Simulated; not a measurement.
# A two-dimensional sheet of GaN of the honeycomb type: a line through a two-coordinate scan

One line of a two-coordinate grid on a two-dimensional sheet of GaN of the honeycomb type (2 atoms in the cell): buckling: height of Ga1 above N2 is varied, at lattice constant a of the sheet (both vectors scaled alike) = 2.978 Å.

Method: DFT LDA, scalar-relativistic, plane waves, PAW.

28 further runs of the same task are left out: 28 set aside as unsound or not needed.

## 1. The structure to begin with

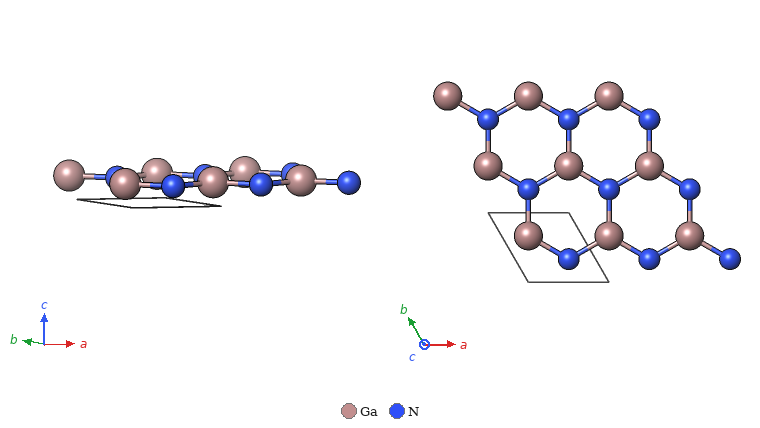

Start, viewed from the side (left, normal up) and from above (right); gallium pink, nitrogen blue; 3×3 surface cells (two deep in side views), with atoms on the cell's edges repeated; the outline under the slab is one cell, and the vacuum is left out.

As a file:

```
CELL_PARAMETERS angstrom
2.97800 0.00000 0.00000
-1.48900 2.57902 0.00000
0.00000 0.00000 28.00000
ATOMIC_POSITIONS crystal
Ga 0.33333 0.66667 0.50000
N 0.66667 0.33333 0.50000
```

This is the geometry of the first run shown, built on a cell relaxed beforehand with the same method.

## 2. Plan of the line

Atoms count from 1 in the order of the input.

The lattice constant and the buckling of a sheet are varied, nothing relaxed.

The axes are (1) lattice constant a of the sheet (both vectors scaled alike): 8 values from 2.917 to 3.343 Å; (2) buckling: height of Ga1 above N2: 8 values from 0.000 to 1.000 Å.

Nothing else is relaxed. Points are written as (first, second).

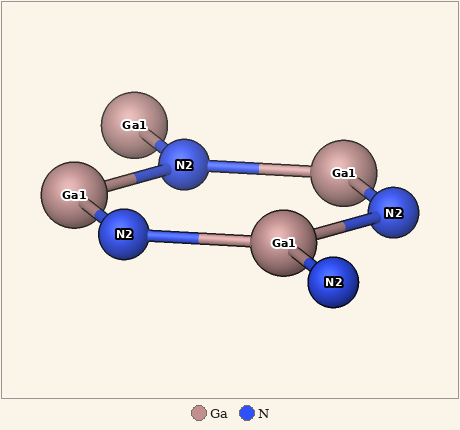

The geometry at (2.978 Å, 0.000 Å).

## 3. Point (2.978 Å, 0.000 Å)

Along c the cell is not periodic, so the sheet has no images above or below.

input.yaml

```yaml
crystal:
  lattice:
    - [2.978, 0.0, 0.0]
    - [-1.489, 2.5790236525, 0.0]
    - [0.0, 0.0, 28.0]
  atoms:
    - { symbol: Ga, position: [0.3333333333, 0.6666666667, 0.5] }
    - { symbol: "N", position: [0.6666666667, 0.3333333333, 0.5] }
  periodic: [true, true, false]
basis:
  ecutwfc: 420
kpoints:
  mp_grid: { grid: [12, 12, 1] }
hamiltonian:
  xc: lda
scf:
  occupations: { method: gaussian, width: 0.02 }
output:
  forces: true
  stress: true
  eigenvalues: true
```

Launch:

```console
dft run input.yaml --threads 4 --pin off --max-ram 12288MiB --backend cpu --events-out ev --progress --plain --runs-dir out
```

Standard output (excerpt; [...] marks lines left out):

```text
Warning: RAYON_NUM_THREADS=4 ignored (pool sized by the plan → 4); use --threads N
[...]
Pseudopotentials: kind: paw
Pseudopotential: Ga, paw, valence charge 13, recommended cutoff 420 eV (normal), Ga.paw
Pseudopotential: N, paw, valence charge 5, recommended cutoff 420 eV (normal), N.paw
Functional definition: SPW92
[...]
Crystal: 2 atoms, lattice volume = 215.049 Å³
Basis set: ecut = 420 eV, 4077 PW (Γ)
Bands: 13, of which v1, the nominal top of the filled ones, is band 9 counted from 1 (8 counted from 0)
Symmetry: 12 space group operations
Space group: P-6m2 (ITA 187), of the structure as read, at distance tolerance 6.0e-5 Å
k-points: 19 of 144 (time reversal used)
[...]
SCF iter   1: F=—  HF=-4080.660333 eV  |F-HF|=—  |Δ(HF+E_count)|=         —  Δρ=4.93e-3  dr2=4.85e-2  ethr=1.77e-3  ⟨swp⟩=9.4  Hψ=2028  notcnv=0
[...]
SCF iter   8: F=-4080.648856 eV  HF=-4080.648856 eV  |F-HF|=1.49e-9  |Δ(HF+E_count)|=   2.23e-8  Δρ=1.15e-6  dr2=1.99e-9  ethr=5.56e-10  ⟨swp⟩=11.3  Hψ=1573  notcnv=0
[...]
SCF converged after 8 iterations
Free energy (F): -4080.648856 eV
[...]
E sigma→0 (E₀):  -4080.648856 eV
Fermi energy:    -3.759275 eV
[...]
--- Forces (eV/Å), atoms counted from 1 ---
  atom   1  Ga     0.00000000     0.00000000    -0.00000000
  atom   2  N      0.00000000    -0.00000000     0.00000000
[...]
--- 2D stress c σ (N/m, compression-positive) ---
       17.199850      -0.000000       0.000000
        0.000000      17.199850       0.000000
        0.000000       0.000000       0.000000
  P = ½ c Tr σ = 17.1998 N/m
--- Band table (eV; the first three rows and the last of 19) ---
  k-point 0: bands = ["-21.7975", "-19.0147", "-19.0147", "-18.3399", "-18.3399", "-17.6636", "-8.9363", "-5.1872", "-5.1872", "-2.3314", "-0.5308 (-0.5314°)", "0.1107", "0.3637"]
[...]
  ° read free of the cell's end (the report's vacuum.weakly_bound_levels)
```

Run time: 0.8 s. Hardware: 4 threads of AMD EPYC 9R45 (Zen 5), shared host; peak memory 0.44 GiB.

This gives gap on the mesh 2.86 eV; ionisation potential 5.19 eV; electron affinity 2.33 eV.

## 4. Point (2.978 Å, 0.143 Å)

Changes to input.yaml since step 3:

```diff
@@ -6,4 +6,4 @@
   atoms:
-    - { symbol: Ga, position: [0.3333333333, 0.6666666667, 0.5] }
-    - { symbol: "N", position: [0.6666666667, 0.3333333333, 0.5] }
+    - { symbol: Ga, position: [0.3333333333, 0.6666666667, 0.5025535714] }
+    - { symbol: "N", position: [0.6666666667, 0.3333333333, 0.4974464286] }
   periodic: [true, true, false]
```

Launch:

```console
dft run input.yaml --threads 4 --pin off --max-ram 12288MiB --backend cpu --events-out ev --progress --plain --runs-dir out
```

Standard output (excerpt; [...] marks lines left out):

```text
Warning: RAYON_NUM_THREADS=4 ignored (pool sized by the plan → 4); use --threads N
[...]
[... 4 set-up lines as earlier in the session ...]
[...]
Crystal: 2 atoms, lattice volume = 215.049 Å³
Basis set: ecut = 420 eV, 4077 PW (Γ)
Bands: 13, of which v1, the nominal top of the filled ones, is band 9 counted from 1 (8 counted from 0)
Symmetry: 6 space group operations
Space group: P3m1 (ITA 156), of the structure as read, at distance tolerance 6.0e-5 Å
k-points: 19 of 144 (time reversal used)
[...]
SCF iter   1: F=—  HF=-4080.640689 eV  |F-HF|=—  |Δ(HF+E_count)|=         —  Δρ=4.54e-3  dr2=4.37e-2  ethr=1.77e-3  ⟨swp⟩=9.7  Hψ=2054  notcnv=0
[...]
SCF iter   7: F=-4080.629777 eV  HF=-4080.629777 eV  |F-HF|=3.73e-8  |Δ(HF+E_count)|=   6.97e-6  Δρ=7.44e-6  dr2=8.31e-8  ethr=5.56e-10  ⟨swp⟩=15.3  Hψ=1913  notcnv=0
[...]
SCF converged after 7 iterations
Free energy (F): -4080.629777 eV
[...]
E sigma→0 (E₀):  -4080.629777 eV
Fermi energy:    -3.886089 eV
[...]
--- Forces (eV/Å), atoms counted from 1 ---
  atom   1  Ga    -0.00000000     0.00000000    -0.27792079
  atom   2  N      0.00000000    -0.00000000     0.27782784
[...]
--- 2D stress c σ (N/m, compression-positive) ---
       16.547415      -0.000000       0.000000
       -0.000000      16.547415       0.000000
        0.000000       0.000000       0.000000
  P = ½ c Tr σ = 16.5474 N/m
--- Band table (eV; the first three rows and the last of 19) ---
  k-point 0: bands = ["-21.7830", "-19.0334", "-19.0334", "-18.3831", "-18.3831", "-17.7322", "-8.9806", "-5.2055", "-5.2055", "-2.5668", "-0.5913 (-0.6086°?)", "-0.1257", "0.4089"]
[...]
  ° read free of the cell's end (the report's vacuum.weakly_bound_levels)
  °? not known for the slab's own: over its row's bound_up_to_ev there, or no deeper under its free states than its continued_xc_part_ev in size
```

Run time: 0.75 s. Hardware: 4 threads of AMD EPYC 9R45 (Zen 5), shared host; peak memory 0.47 GiB.

This gives gap on the mesh 2.64 eV; ionisation potential 4.71 eV (top face), 5.70 eV (bottom face); electron affinity 2.07 eV (top face), 3.06 eV (bottom face).

## 5. Changed: occupations.method tetrahedron_uncorrected, width left out

Changes to input.yaml since step 4:

```diff
@@ -16,6 +16,6 @@
 scf:
-  occupations: { method: gaussian, width: 0.02 }
+  occupations: { method: tetrahedron_uncorrected }
 output:
   forces: true
+  eigenvalues: true
   stress: true
-  eigenvalues: true
```

Launch:

```console
dft run input.yaml --threads 4 --pin off --max-ram 12288MiB --backend cpu --events-out ev --progress --plain --runs-dir out
```

Standard output (excerpt; [...] marks lines left out):

```text
Warning: RAYON_NUM_THREADS=4 ignored (pool sized by the plan → 4); use --threads N
[...]
[... 4 set-up lines as earlier in the session ...]
[...]
Crystal: 2 atoms, lattice volume = 215.049 Å³
Basis set: ecut = 420 eV, 4077 PW (Γ)
Bands: 13, of which v1, the nominal top of the filled ones, is band 9 counted from 1 (8 counted from 0)
[... 2 set-up lines as earlier in the session ...]
k-points: 19 of 144 (time reversal used)
[...]
SCF iter   1: F=—  HF=-4080.640693 eV  |F-HF|=—  |Δ(HF+E_count)|=         —  Δρ=4.54e-3  dr2=4.37e-2  ethr=1.77e-3  ⟨swp⟩=9.8  Hψ=2079  notcnv=0
[...]
an eigenvalue changed by more than its tolerance at an iteration that met the thresholds in force, so the SCF went on 1 time: the last check found none over its tolerance
Free energy (F): -4080.629777 eV
[...]
E sigma→0 (E₀):  -4080.629777 eV
Fermi energy:    -5.205301 eV
[...]
--- Forces (eV/Å), atoms counted from 1 ---
  atom   1  Ga    -0.00000000     0.00000000    -0.27800079
  atom   2  N      0.00000000    -0.00000000     0.27797608
[...]
--- 2D stress c σ (N/m, compression-positive) ---
       16.546612      -0.000000       0.000000
        0.000000      16.546612       0.000000
        0.000000       0.000000       0.000000
  P = ½ c Tr σ = 16.5466 N/m
--- Band table (eV; the first three rows and the last of 19) ---
  k-point 0: bands = ["-21.7827", "-19.0329", "-19.0329", "-18.3826", "-18.3826", "-17.7317", "-8.9803", "-5.2053", "-5.2053", "-2.5664", "-0.5922 (-0.6094°?)", "-0.1262", "0.4072"]
[...]
  ° read free of the cell's end (the report's vacuum.weakly_bound_levels)
  °? not known for the slab's own: over its row's bound_up_to_ev there, or no deeper under its free states than its continued_xc_part_ev in size
```

Wall time 0.85 s (4 threads of AMD EPYC 9R45 (Zen 5), shared host); peak memory 0.47 GiB.

```csv
run,ending,energy change,gap (eV),force (eV/Å),cycles,time
step 4,converged,0,2.64,0.28,7,0.75 s
variant,converged,0.0 meV/atom (σ→0),2.64,0.28,9,0.85 s
```

Changing the smearing leaves the energy as it was (0.0 meV/atom). Cost: 9 SCF cycles against 7.

## 6. The run at (2.978 Å, 0.286 Å)

Changes to input.yaml since step 4:

```diff
@@ -6,4 +6,4 @@
   atoms:
-    - { symbol: Ga, position: [0.3333333333, 0.6666666667, 0.5025535714] }
-    - { symbol: "N", position: [0.6666666667, 0.3333333333, 0.4974464286] }
+    - { symbol: Ga, position: [0.3333333333, 0.6666666667, 0.5051071429] }
+    - { symbol: "N", position: [0.6666666667, 0.3333333333, 0.4948928571] }
   periodic: [true, true, false]
```

Launch:

```console
dft run input.yaml --threads 4 --pin off --max-ram 12288MiB --backend cpu --events-out ev --progress --plain --runs-dir out
```

Standard output (excerpt; [...] marks lines left out):

```text
[...]
SCF converged after 7 iterations
Free energy (F): -4080.563439 eV
[...]
E sigma→0 (E₀):  -4080.563439 eV
Fermi energy:    -4.155995 eV
[...]
--- Forces (eV/Å), atoms counted from 1 ---
  atom   1  Ga    -0.00000000     0.00000000    -0.67895229
  atom   2  N      0.00000000    -0.00000000     0.67921305
[...]
--- 2D stress c σ (N/m, compression-positive) ---
       14.732912      -0.000000       0.000000
        0.000000      14.732912       0.000000
        0.000000       0.000000       0.000000
  P = ½ c Tr σ = 14.7329 N/m
--- Band table (eV; the first three rows and the last of 19) ---
  k-point 0: bands = ["-21.7224", "-19.0765", "-19.0765", "-18.4931", "-18.4931", "-17.9141", "-9.1124", "-5.2413", "-5.2413", "-3.0708", "-0.9036 (-0.9638°?)", "-0.3464", "0.4681"]
[...]
  ° read free of the cell's end (the report's vacuum.weakly_bound_levels)
  °? not known for the slab's own: over its row's bound_up_to_ev there, or no deeper under its free states than its continued_xc_part_ev in size
```

Wall time 0.74 s (4 threads of AMD EPYC 9R45 (Zen 5), shared host); peak memory 0.47 GiB.

From the log: gap on the mesh 2.17 eV; ionisation potential 4.29 eV (top face), 6.19 eV (bottom face); electron affinity 2.12 eV (top face), 4.02 eV (bottom face).

## 7. Point (2.978 Å, 0.429 Å)

input.yaml

```yaml
crystal:
  lattice:
    - [2.978, 0.0, 0.0]
    - [-1.489, 2.5790236525, 0.0]
    - [0.0, 0.0, 28.0]
  atoms:
    - { symbol: Ga, position: [0.3333333333, 0.6666666667, 0.5076607143] }
    - { symbol: "N", position: [0.6666666667, 0.3333333333, 0.4923392857] }
  periodic: [true, true, false]
basis:
  ecutwfc: 420
kpoints:
  mp_grid: { grid: [12, 12, 1] }
hamiltonian:
  xc: lda
scf:
  occupations: { method: gaussian, width: 0.02 }
output:
  forces: true
  stress: true
  eigenvalues: true
  write_density: true
  write_potential: true
  elf: true
  volumetric_format: npy
```

Launch:

```console
dft run input.yaml --threads 4 --pin off --max-ram 12288MiB --backend cpu --events-out ev --progress --plain --runs-dir out
```

Standard output (excerpt; [...] marks lines left out):

```text
[...]
WARN: The output density's exchange-correlation potential varies sharply where the density is thin. Do not read a vacuum level from v_tot or v_xc, or from such a field of the output density. On a cell that repeats whose density bears no net charge and no dipole along the vacuum's axis use [...]
SCF converged after 7 iterations
Free energy (F): -4080.425213 eV
[...]
E sigma→0 (E₀):  -4080.425213 eV
Fermi energy:    -4.432109 eV
[...]
--- Forces (eV/Å), atoms counted from 1 ---
  atom   1  Ga    -0.00000000     0.00000000    -1.29589981
  atom   2  N      0.00000000    -0.00000000     1.29566284
[...]
--- 2D stress c σ (N/m, compression-positive) ---
       12.137010      -0.000000       0.000000
        0.000000      12.137010       0.000000
        0.000000       0.000000       0.000000
  P = ½ c Tr σ = 12.1370 N/m
--- Band table (eV; the first three rows and the last of 19) ---
  k-point 0: bands = ["-21.5795", "-19.1188", "-19.1188", "-18.6292", "-18.6292", "-18.1556", "-9.3276", "-5.2488", "-5.2488", "-3.6156", "-1.3061 (-1.3610°?)", "-0.7068", "0.3085"]
[...]
  ° read free of the cell's end (the report's vacuum.weakly_bound_levels)
  °? not known for the slab's own: over its row's bound_up_to_ev there, or no deeper under its free states than its continued_xc_part_ev in size
```

Wall time 0.93 s (4 threads of AMD EPYC 9R45 (Zen 5), shared host); peak memory 0.49 GiB.

This gives gap on the mesh 1.63 eV; ionisation potential 3.93 eV (top face), 6.57 eV (bottom face); electron affinity 2.30 eV (top face), 4.93 eV (bottom face).

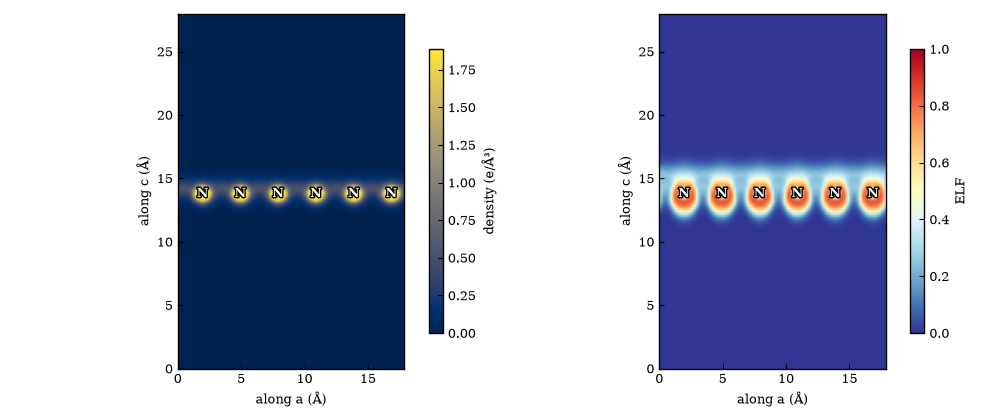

Density (left) and ELF (right) in a lattice plane of the grid's cell (edges 2.98 and 28.00 Å, at 0.333 of the third edge), which holds N. Only atoms in the plane are labelled; the density scale stops at 1.89 e/Å³. Both are smooth fields of the valence electrons: close to the nuclei they are not physical.

The highest ELF values outside the cores: 0.85 beside N, off the lines to its neighbours, 0.7 Å from N.

## 8. The run at (2.978 Å, 0.571 Å)

input.yaml

```yaml
crystal:
  lattice:
    - [2.978, 0.0, 0.0]
    - [-1.489, 2.5790236525, 0.0]
    - [0.0, 0.0, 28.0]
  atoms:
    - { symbol: Ga, position: [0.3333333333, 0.6666666667, 0.5101964286] }
    - { symbol: "N", position: [0.6666666667, 0.3333333333, 0.4898035714] }
  periodic: [true, true, false]
basis:
  ecutwfc: 420
kpoints:
  mp_grid: { grid: [12, 12, 1] }
hamiltonian:
  xc: lda
scf:
  occupations: { method: gaussian, width: 0.02 }
output:
  forces: true
  stress: true
  eigenvalues: true
```

Launch:

```console
dft run input.yaml --threads 4 --pin off --max-ram 12288MiB --backend cpu --events-out ev --progress --plain --runs-dir out
```

Standard output (excerpt; [...] marks lines left out):

```text
Warning: RAYON_NUM_THREADS=4 ignored (pool sized by the plan → 4); use --threads N
[...]
[... 4 set-up lines as earlier in the session ...]
[...]
Crystal: 2 atoms, lattice volume = 215.049 Å³
Basis set: ecut = 420 eV, 4077 PW (Γ)
Bands: 13, of which v1, the nominal top of the filled ones, is band 9 counted from 1 (8 counted from 0)
[... 2 set-up lines as earlier in the session ...]
k-points: 19 of 144 (time reversal used)
[...]
SCF iter   1: F=—  HF=-4080.190511 eV  |F-HF|=—  |Δ(HF+E_count)|=         —  Δρ=2.56e-3  dr2=5.33e-2  ethr=1.77e-3  ⟨swp⟩=10.1  Hψ=2127  notcnv=0
[...]
SCF iter   7: F=-4080.182861 eV  HF=-4080.182861 eV  |F-HF|=7.04e-8  |Δ(HF+E_count)|=   9.57e-7  Δρ=4.66e-6  dr2=5.65e-8  ethr=5.56e-10  ⟨swp⟩=13.5  Hψ=1842  notcnv=0
[...]
SCF converged after 7 iterations
Free energy (F): -4080.182861 eV
[...]
E sigma→0 (E₀):  -4080.182861 eV
Fermi energy:    -4.647181 eV
[...]
--- Forces (eV/Å), atoms counted from 1 ---
  atom   1  Ga    -0.00000000     0.00000000    -2.15778666
  atom   2  N      0.00000000    -0.00000000     2.15791055
[...]
--- 2D stress c σ (N/m, compression-positive) ---
        9.272142      -0.000000       0.000000
       -0.000000       9.272142       0.000000
        0.000000       0.000000       0.000000
  P = ½ c Tr σ = 9.2721 N/m
--- Band table (eV; the first three rows and the last of 19) ---
  k-point 0: bands = ["-21.3254", "-19.1418", "-19.1418", "-18.7542", "-18.7542", "-18.3984", "-9.6110", "-5.1789", "-5.1789", "-4.1157", "-1.6187 (-1.6595°?)", "-0.9900", "0.0860"]
[...]
  ° read free of the cell's end (the report's vacuum.weakly_bound_levels)
  °? not known for the slab's own: over its row's bound_up_to_ev there, or no deeper under its free states than its continued_xc_part_ev in size
```

Wall time 0.76 s (4 threads of AMD EPYC 9R45 (Zen 5), shared host); peak memory 0.46 GiB.

Read from this run: gap on the mesh 1.06 eV; ionisation potential 3.57 eV (top face), 6.79 eV (bottom face); electron affinity 2.50 eV (top face), 5.73 eV (bottom face).

## 9. Point (2.978 Å, 0.714 Å)

input.yaml

```yaml
crystal:
  lattice:
    - [2.978, 0.0, 0.0]
    - [-1.489, 2.5790236525, 0.0]
    - [0.0, 0.0, 28.0]
  atoms:
    - { symbol: Ga, position: [0.3333333333, 0.6666666667, 0.51275] }
    - { symbol: "N", position: [0.6666666667, 0.3333333333, 0.48725] }
  periodic: [true, true, false]
basis:
  ecutwfc: 420
kpoints:
  mp_grid: { grid: [12, 12, 1] }
hamiltonian:
  xc: lda
scf:
  occupations: { method: gaussian, width: 0.02 }
output:
  forces: true
  stress: true
  eigenvalues: true
  write_density: true
  write_potential: true
  elf: true
  volumetric_format: npy
```

Launch:

```console
dft run input.yaml --threads 4 --pin off --max-ram 12288MiB --backend cpu --events-out ev --progress --plain --runs-dir out
```

Standard output (excerpt; [...] marks lines left out):

```text
[...]
WARN: The output density's exchange-correlation potential varies sharply where the density is thin. Do not read a vacuum level from v_tot or v_xc, or from such a field of the output density. On a cell that repeats whose density bears no net charge and no dipole along the vacuum's axis use [...]
SCF converged after 7 iterations
Free energy (F): -4079.799243 eV
[...]
E sigma→0 (E₀):  -4079.799243 eV
Fermi energy:    -4.783148 eV
[...]
--- Forces (eV/Å), atoms counted from 1 ---
  atom   1  Ga    -0.00000000     0.00000000    -3.23506069
  atom   2  N      0.00000000    -0.00000000     3.23492421
[...]
--- 2D stress c σ (N/m, compression-positive) ---
        6.567786       0.000000       0.000000
       -0.000000       6.567786       0.000000
        0.000000       0.000000       0.000000
  P = ½ c Tr σ = 6.5678 N/m
--- Band table (eV; the first three rows and the last of 19) ---
  k-point 0: bands = ["-20.9538", "-19.1483", "-19.1483", "-18.8575", "-18.8575", "-18.6104", "-9.9481", "-5.0033", "-5.0033", "-4.5636", "-1.9014 (-1.9318°?)", "-1.2680", "-0.1547"]
[...]
  ° read free of the cell's end (the report's vacuum.weakly_bound_levels)
  °? not known for the slab's own: over its row's bound_up_to_ev there, or no deeper under its free states than its continued_xc_part_ev in size
```

Run time: 0.96 s. Hardware: 4 threads of AMD EPYC 9R45 (Zen 5), shared host; peak memory 0.5 GiB.

Read from this run: gap on the mesh 0.44 eV (a mesh can miss band crossings, so it may be none).

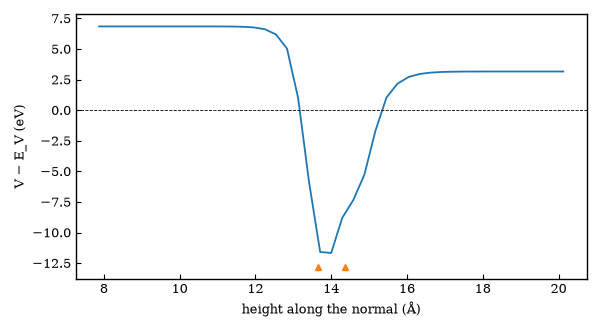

Plane-averaged electrostatic potential energy of an electron across the slab, counted from the valence-band top; triangles mark the atomic planes. The flat parts are the vacuum levels.

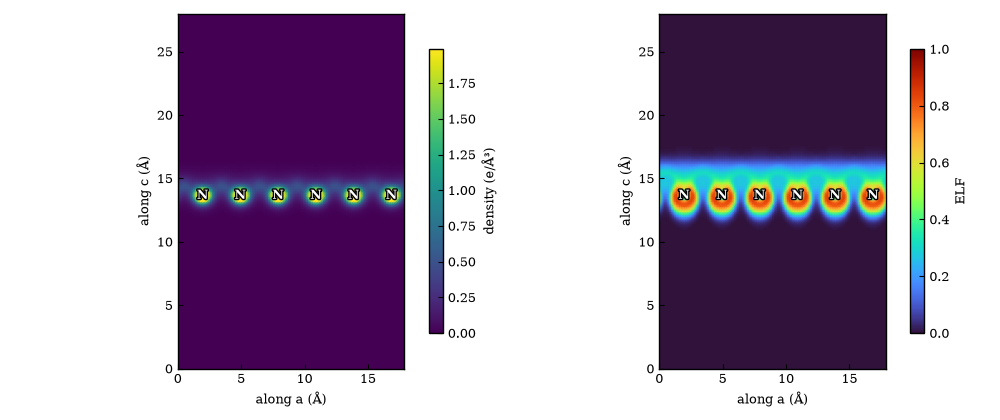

Density (left) and ELF (right) in a lattice plane of the grid's cell (edges 2.98 and 28.00 Å, at 0.333 of the third edge), which holds N. Only atoms in the plane are labelled; the density scale stops at 1.99 e/Å³. Both are smooth fields of the valence electrons: close to the nuclei they are not physical.

Outside the cores ELF peaks at 0.87 on the N–Ga line, 0.7 Å from N.

(Continued in part 2 of 2.)
